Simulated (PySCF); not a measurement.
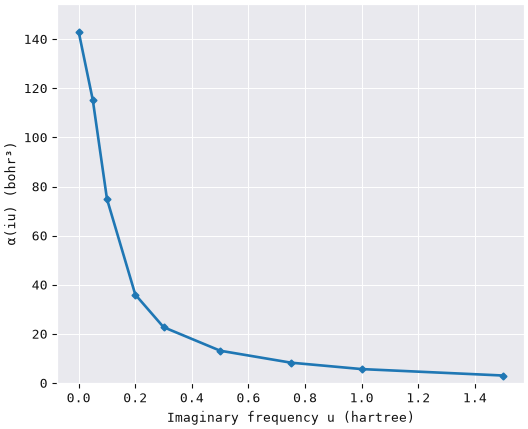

Dipole polarisability at imaginary frequency of an atom or ion with 87 electrons in the configuration [Rn] 7s. Coupled response at the HF level; PySCF, aug-cc-pVDZ-X2C, spin-free X2C-1e, unrestricted single determinants, no spin-orbit coupling.

### Which species is it, and what does the curve give?

Ra II (Ra⁺). The static dipole polarisability is 143 bohr³; α(iu) falls to half of it near u = 0.11 hartree. The Casimir–Polder integral gives C₆ = 1730 hartree bohr⁶ for two such species.
